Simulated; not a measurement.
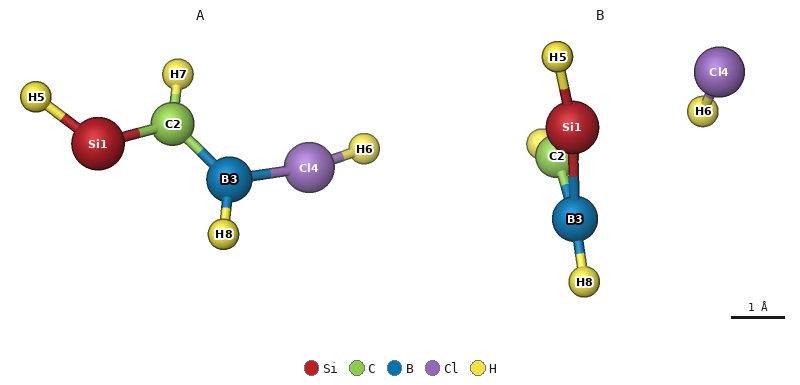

Two geometries of CH$_{4}$BClSi, drawn at one scale. One is the start of a relaxation, the other its converged end. A ball-and-stick model, seen at a tilt.

The calculation used RKS PBE-D4/def2-SVP. Set-up: force threshold 0.03 eV/Å; at most 250 steps.

### Which one is relaxed?

Structure B is the relaxed one. The atom that moves furthest after the best rigid fit is H5 (2.46 Å). Largest moves by element: H 2.46 Å, Cl 2.22 Å, Si 1.44 Å, B 1.27 Å, C 1.07 Å. Among the contacts that change: B3–Cl4 1.765 → 3.922 Å, Si1–Cl4 4.401 → 3.008 Å, Si1–B3 2.730 → 1.926 Å, Si1–C2 1.713 → 1.772 Å. New bonds form, among them: Si1–B3 (2.73 → 1.93 Å). Bonds break, among them: B3–Cl4 (1.76 → 3.92 Å). Bond angles that change, for instance: Si1–C2–B3 115.9° → 71.9°, Si1–C2–H7 121.6° → 149.7°, C2–B3–H8 122.6° → 150.0°. The energy falls by 3.028 eV in 60 accepted moves (70 points after the start). Largest force component: 5.1 eV/Å at the start, 0.015 eV/Å at the end. The line search rejected the trial steps at points 8, 12, 22, 29, 35, 48, 56, 61 and more of the run, counted from 0. The forces were under the threshold at step 33 (counted from 0), but the run went on from there. The run took 2 min on 2 threads of Intel Xeon Platinum 8375C @ 2.90GHz, with other jobs on the host.
